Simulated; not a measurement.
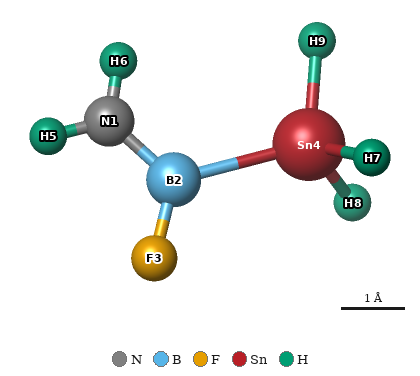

Figure 1. The input geometry (ball-and-stick view, seen at a tilt; atoms are numbered from 1 in the order of the input). Sticks mark near contacts. Bond lengths as drawn: B–F 1.34 Å, B–N 1.40 Å, B–Sn 2.27 Å, H–N 1.01 to 1.02 Å and H–Sn 1.72 Å.

**Nudged elastic band, with input and output: SnBNH5F**

- system: SnBNH5F
- method: RKS r2SCAN-D4/def2-SVP

It belongs to a series of runs on one base structure; here: band between the two ends. Figures and captions count atoms from 1; the log counts them from 0 in places.

### The program's output
```
Engine: dft, x86_64-unknown-linux-gnu
Functional definition: r2SCAN
  parameter k0 = 0.174
  parameter k1 = 0.065
  parameter a1 = 4.9479
  exchange = r2scan_x(k0 = k0, k1 = k1, a1 = a1)
  correlation = r2scan_c
1055 factors; their error is unknown
mean field evaluation 1: about -10788.0511 eV, gradient 5.5e1 eV
mean field evaluation 2: about -10775.5719 eV, gradient 8.7e1 eV
mean field evaluation 4: about -10793.8559 eV, gradient 6.6e0 eV
mean field evaluation 8: about -10793.9012 eV, gradient 1.7e-1 eV
mean field -10793.90130058 eV, -396.6685564272 hartree, gradient 5.3e-5 eV, S^2 0.000000; 0 other end points of the search recorded, 0 dependent functions left out
the calculation of the forces begins
reference -10793.90131246 eV, -396.6685568639 hartree; 24, 24 occupied and 69, 69 virtual orbitals, 1055 factors
1055 factors; their error is unknown
mean field evaluation 16: about -10788.0531 eV, gradient 5.5e1 eV
mean field -10793.90133671 eV, -396.6685577550 hartree, gradient 7.1e-5 eV, S^2 0.000000; 0 other end points of the search recorded, 0 dependent functions left out
[... from here on the field's lines of each further geometry are left out, up to the last ...]
NEB iter   1: max|band force component| = 6.610e-1 eV/Å  barrier→ = 0.0574 eV  barrier← = 0.0575 eV  Δτ_max = 0.1164 Å  (280 SCF iters)
NEB iter   2: max|band force component| = 3.449e-1 eV/Å  barrier→ = 0.0409 eV  barrier← = 0.0410 eV  CI = image 5  Δτ_max = 0.0500 Å  (253 SCF iters)
NEB iter   3: max|band force component| = 2.359e-1 eV/Å  barrier→ = 0.0248 eV  barrier← = 0.0249 eV  CI = image 5  Δτ_max = 0.0313 Å  (253 SCF iters)
NEB iter   4: max|band force component| = 1.191e-1 eV/Å  barrier→ = 0.0228 eV  barrier← = 0.0228 eV  CI = image 5  Δτ_max = 0.0183 Å  (259 SCF iters)
NEB iter   5: max|band force component| = 6.465e-2 eV/Å  barrier→ = 0.0220 eV  barrier← = 0.0220 eV  CI = image 5  Δτ_max = 0.0086 Å  (263 SCF iters)
the calculation of the forces begins
reference -10793.89916319 eV, -396.6684778797 hartree; 24, 24 occupied and 69, 69 virtual orbitals, 1055 factors
1055 factors; their error is unknown
mean field -10793.87960337 eV, -396.6677590696 hartree, gradient 1.9e-5 eV, S^2 0.000000; 1 other end points of the search recorded, 0 dependent functions left out
the calculation of the forces begins
reference -10793.87961534 eV, -396.6677595092 hartree; 24, 24 occupied and 69, 69 virtual orbitals, 1055 factors
NEB iter   6: max|band force component| = 1.803e-2 eV/Å  barrier→ = 0.0217 eV  barrier← = 0.0218 eV  CI = image 5  Δτ_max = 0.0000 Å  (481 SCF iters)
```

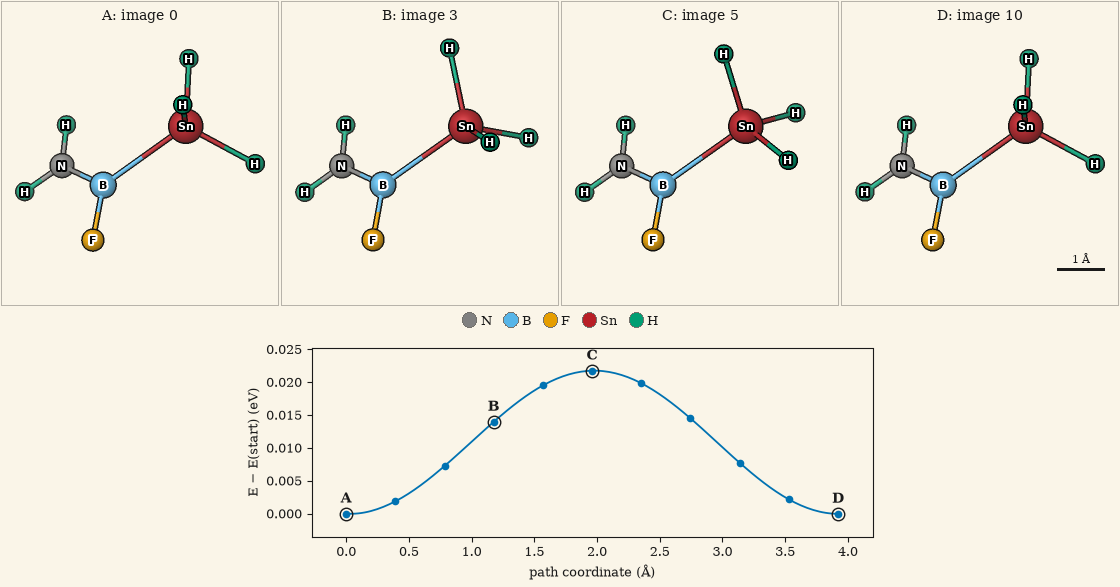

Figure 2. Images of the last band (counted from 0; ball-and-stick, seen at a tilt) above the energy along the path; the line is a cubic interpolation that uses the forces. The highest image is number 5, 0.022 eV above the start and 0.022 eV above the end (the climbing image); start and end have the same energy. The path is 3.92 Å long. The band converged in 6 iterations.

```
Total energy: -10793.91725529 eV, -396.6691427520 hartree
Atom 0 at     1.344764     1.159074    -0.120755 Å, force    -0.017709    -0.015119     0.011310 eV/Å
Atom 1 at     0.385228     0.365656    -0.750212 Å, force    -0.008510    -0.009840     0.002135 eV/Å
Atom 2 at     0.318088     0.386954    -2.091103 Å, force     0.015132     0.012603     0.012820 eV/Å
Atom 3 at    -1.050574    -0.949086     0.416224 Å, force    -0.004291    -0.001905    -0.001015 eV/Å
Atom 4 at     1.988162     1.746790    -0.643352 Å, force     0.008173     0.008655    -0.016028 eV/Å
Atom 5 at     1.464133     1.203350     0.882942 Å, force     0.002216     0.002324    -0.008945 eV/Å
Atom 6 at    -2.128482    -1.806019    -0.604180 Å, force     0.001925     0.001570     0.001530 eV/Å
Atom 7 at    -0.224683    -2.113181     1.375273 Å, force     0.001231     0.000765    -0.000832 eV/Å
Atom 8 at    -2.008036    -0.039838     1.517962 Å, force     0.001833     0.000947    -0.000976 eV/Å
Dipole moment:     0.451999     0.379616     0.201934 e Å
this run last wrote the band of iteration 6 to [file]
```

### The last band as extended XYZ (Å, eV, eV/Å)
```
9
Properties=species:S:1:pos:R:3:forces:R:3 image=0 energy=-10793.93898
N     0.7876    1.5578   -0.2749   -0.0017  -0.0141   0.0014
B     0.5917    0.2346   -0.6714   -0.0049   0.0125  -0.0041
F     1.2302   -0.2068   -1.7671   -0.0018   0.0045   0.0088
Sn   -0.7723   -1.1587    0.4830    0.0020  -0.0014   0.0044
H     1.3948    2.1929   -0.7860    0.0021  -0.0030  -0.0024
H     0.3449    1.9666    0.5378    0.0009   0.0022  -0.0016
H    -2.0832   -1.7312   -0.4656    0.0062  -0.0015   0.0039
H     0.0513   -2.5410    1.0800   -0.0051   0.0004  -0.0044
H    -1.4565   -0.3606    1.8471    0.0022   0.0004  -0.0059
9
Properties=species:S:1:pos:R:3:forces:R:3 image=1 energy=-10793.93711
N     0.9067    1.5047   -0.2185   -0.0081  -0.0059   0.0043
B     0.5442    0.2479   -0.7030    0.0023  -0.0064  -0.0035
F     1.0376   -0.1494   -1.8870    0.0058   0.0083   0.0072
Sn   -0.8345   -1.1249    0.4588    0.0014  -0.0016  -0.0012
H     1.5305    2.1242   -0.7289   -0.0004  -0.0034  -0.0044
H     0.5760    1.8778    0.6618   -0.0004   0.0065  -0.0033
H    -2.0995   -1.7636   -0.5075   -0.0025   0.0038   0.0017
H    -0.0013   -2.4668    1.1315   -0.0015  -0.0015  -0.0025
H    -1.5710   -0.2961    1.7756    0.0034   0.0002   0.0017
9
Properties=species:S:1:pos:R:3:forces:R:3 image=2 energy=-10793.93174
N     1.0251    1.4373   -0.1729   -0.0162  -0.0091   0.0128
B     0.4993    0.2695   -0.7256    0.0008  -0.0094  -0.0045
F     0.8444   -0.0565   -1.9817    0.0114   0.0097   0.0112
Sn   -0.8948   -1.0869    0.4391    0.0013  -0.0026  -0.0016
H     1.6596    2.0429   -0.6863    0.0031   0.0007  -0.0092
H     0.8111    1.7556    0.7634   -0.0008   0.0069  -0.0096
H    -2.1122   -1.7837   -0.5469   -0.0044   0.0057   0.0024
H    -0.0564   -2.3873    1.1852   -0.0015  -0.0028  -0.0045
H    -1.6875   -0.2372    1.7085    0.0062   0.0011   0.0030
9
Properties=species:S:1:pos:R:3:forces:R:3 image=3 energy=-10793.92502
N     1.1391    1.3558   -0.1402   -0.0138  -0.0086   0.0072
B     0.4577    0.2972   -0.7411   -0.0053  -0.0109  -0.0004
F     0.6571    0.0678   -2.0490    0.0160   0.0102   0.0116
Sn   -0.9514   -1.0446    0.4246    0.0004  -0.0041  -0.0005
H     1.7797    1.9515   -0.6577    0.0029   0.0012  -0.0108
H     1.0419    1.5996    0.8369   -0.0023   0.0072  -0.0065
H    -2.1219   -1.7963   -0.5771   -0.0037   0.0060   0.0019
H    -0.1136   -2.3020    1.2436   -0.0009  -0.0027  -0.0053
H    -1.8000   -0.1751    1.6428    0.0067   0.0017   0.0028
9
Properties=species:S:1:pos:R:3:forces:R:3 image=4 energy=-10793.91949
N     1.2462    1.2623   -0.1226   -0.0022  -0.0003  -0.0027
B     0.4198    0.3293   -0.7491   -0.0129  -0.0121   0.0022
F     0.4803    0.2175   -2.0857    0.0165   0.0093   0.0070
Sn   -1.0035   -0.9988    0.4169   -0.0005  -0.0030   0.0006
H     1.8889    1.8527   -0.6440   -0.0037  -0.0040  -0.0063
H     1.2620    1.4136    0.8774   -0.0005   0.0066   0.0009
H    -2.1275   -1.8032   -0.5965   -0.0014   0.0042   0.0013
H    -0.1703   -2.2106    1.3072   -0.0006  -0.0016  -0.0037
H    -1.9073   -0.1091    1.5792    0.0053   0.0008   0.0008
9
Properties=species:S:1:pos:R:3:forces:R:3 image=5 energy=-10793.91724
N     1.3448    1.1591   -0.1208   -0.0177  -0.0151   0.0113
B     0.3852    0.3657   -0.7502   -0.0085  -0.0098   0.0021
F     0.3181    0.3870   -2.0911    0.0151   0.0126   0.0128
Sn   -1.0506   -0.9491    0.4162   -0.0043  -0.0019  -0.0010
H     1.9882    1.7468   -0.6434    0.0082   0.0087  -0.0160
H     1.4641    1.2033    0.8829    0.0022   0.0023  -0.0089
H    -2.1285   -1.8060   -0.6042    0.0019   0.0016   0.0015
H    -0.2247   -2.1132    1.3753    0.0012   0.0008  -0.0008
H    -2.0080   -0.0398    1.5180    0.0018   0.0009  -0.0010
9
Properties=species:S:1:pos:R:3:forces:R:3 image=6 energy=-10793.91915
N     1.4329    1.0478   -0.1359   -0.0073  -0.0084   0.0021
B     0.3551    0.4040   -0.7442   -0.0127  -0.0050  -0.0027
F     0.1733    0.5699   -2.0643    0.0148   0.0135   0.0123
Sn   -1.0927   -0.8958    0.4237   -0.0018   0.0012  -0.0019
H     2.0781    1.6355   -0.6571   -0.0051  -0.0022  -0.0089
H     1.6431    0.9741    0.8508    0.0084   0.0003  -0.0014
H    -2.1245   -1.8052   -0.5989    0.0031  -0.0031   0.0014
H    -0.2752   -2.0096    1.4481    0.0017   0.0035   0.0024
H    -2.1015    0.0330    1.4606   -0.0011   0.0003  -0.0032
9
Properties=species:S:1:pos:R:3:forces:R:3 image=7 energy=-10793.92449
N     1.5092    0.9303   -0.1663   -0.0168  -0.0193   0.0146
B     0.3293    0.4453   -0.7309   -0.0095   0.0023  -0.0082
F     0.0526    0.7628   -2.0061    0.0138   0.0118   0.0155
Sn   -1.1301   -0.8388    0.4380   -0.0014   0.0027  -0.0037
H     2.1589    1.5149   -0.6851    0.0011   0.0043  -0.0124
H     1.7939    0.7344    0.7845    0.0096  -0.0009  -0.0084
H    -2.1151   -1.8018   -0.5821    0.0040  -0.0062   0.0022
H    -0.3216   -1.9004    1.5238    0.0026   0.0054   0.0043
H    -2.1883    0.1070    1.4070   -0.0033   0.0000  -0.0039
9
Properties=species:S:1:pos:R:3:forces:R:3 image=8 energy=-10793.93125
N     1.5711    0.8084   -0.2107   -0.0140  -0.0170   0.0134
B     0.3088    0.4894   -0.7113   -0.0091   0.0034  -0.0079
F    -0.0388    0.9613   -1.9197    0.0127   0.0083   0.0143
Sn   -1.1627   -0.7783    0.4580   -0.0018   0.0032  -0.0026
H     2.2294    1.3858   -0.7267    0.0017   0.0042  -0.0087
H     1.9110    0.4893    0.6873    0.0072  -0.0009  -0.0105
H    -2.1003   -1.7974   -0.5529    0.0045  -0.0060   0.0022
H    -0.3622   -1.7856    1.6009    0.0025   0.0059   0.0036
H    -2.2677    0.1808    1.3580   -0.0037  -0.0010  -0.0039
9
Properties=species:S:1:pos:R:3:forces:R:3 image=9 energy=-10793.93682
N     1.6178    0.6853   -0.2676   -0.0069  -0.0052   0.0011
B     0.2955    0.5352   -0.6850   -0.0069   0.0019  -0.0036
F    -0.0968    1.1593   -1.8075    0.0098   0.0037   0.0088
Sn   -1.1902   -0.7150    0.4833   -0.0032   0.0012   0.0003
H     2.2881    1.2505   -0.7820   -0.0022   0.0001  -0.0027
H     1.9924    0.2464    0.5635    0.0056  -0.0021  -0.0033
H    -2.0772   -1.7917   -0.5146    0.0038  -0.0030   0.0008
H    -0.3993   -1.6673    1.6795    0.0020   0.0044   0.0013
H    -2.3417    0.2511    1.3132   -0.0020  -0.0010  -0.0028
9
Properties=species:S:1:pos:R:3:forces:R:3 image=10 energy=-10793.93901
N     1.6547    0.5353   -0.3583   -0.0080   0.0013  -0.0034
B     0.2899    0.5898   -0.6417    0.0102   0.0001   0.0041
F    -0.1250    1.3942   -1.6335    0.0005  -0.0024   0.0030
Sn   -1.2156   -0.6358    0.5262   -0.0017  -0.0030  -0.0009
H     2.3361    1.0830   -0.8772    0.0017  -0.0018   0.0012
H     2.0515   -0.0435    0.3705   -0.0034   0.0027  -0.0029
H    -2.0936   -1.7234   -0.4690   -0.0007  -0.0001  -0.0015
H    -0.4353   -1.5847    1.7323    0.0020   0.0018   0.0000
H    -2.3742    0.3389    1.3335   -0.0006   0.0014   0.0005
```

The run was set up as follows.

### Input file
```yaml
crystal:
  periodic: [false, false, false]
  atoms:
    - { symbol: "N", position_ang: [0.787624, 1.557759, -0.274942] }
    - { symbol: B, position_ang: [0.591662, 0.23464, -0.671378] }
    - { symbol: F, position_ang: [1.230232, -0.206768, -1.767082] }
    - { symbol: Sn, position_ang: [-0.772344, -1.158655, 0.483025] }
    - { symbol: H, position_ang: [1.394848, 2.192927, -0.786013] }
    - { symbol: H, position_ang: [0.344922, 1.966583, 0.537758] }
    - { symbol: H, position_ang: [-2.083168, -1.731236, -0.465616] }
    - { symbol: H, position_ang: [0.051282, -2.540964, 1.079951] }
    - { symbol: H, position_ang: [-1.456459, -0.360585, 1.847097] }
basis:
  gaussian: { orbitals: def2-SVP }
hamiltonian:
  xc: r2scan
  dispersion: d4
neb:
  order_check: false
  images: 9
  f_tol: 0.05
  max_iterations: 60
  initial_path: idpp
  final_atoms:
    - { symbol: "N", position_ang: [1.26304513, 1.216931, -0.24855673] }
    - { symbol: B, position_ang: [0.10260327, 0.5860747, -0.69726422] }
    - { symbol: F, position_ang: [-0.4394854, 0.99466161, -1.85584486] }
    - { symbol: Sn, position_ang: [-0.86905541, -1.08932282, 0.47810043] }
    - { symbol: H, position_ang: [1.70414903, 1.97002392, -0.76985684] }
    - { symbol: H, position_ang: [1.73576474, 0.971248, 0.61159778] }
    - { symbol: H, position_ang: [-0.95339596, -2.55473816, -0.4105387] }
    - { symbol: H, position_ang: [0.01688684, -1.4290466, 1.91466374] }
    - { symbol: H, position_ang: [-2.47191325, -0.71213065, 0.96049941] }
```

Command:
```bash
dft run input.yaml --threads 2 --pin off --max-ram 3072MiB --backend cpu --events-out ev --progress --plain --runs-dir out
```

### Key numbers

```tsv
quantity	value
outcome	converged
highest image above the start	0.022 eV
highest image above the end	0.022 eV
hardware	2 threads of AMD EPYC (Zen 3), 24 GiB of memory available, shared host
wall time	2 min (CPU time 3.9 min)
peak memory	0.17 GiB
```

Whether the highest image is a saddle point, and of what order, was not checked.
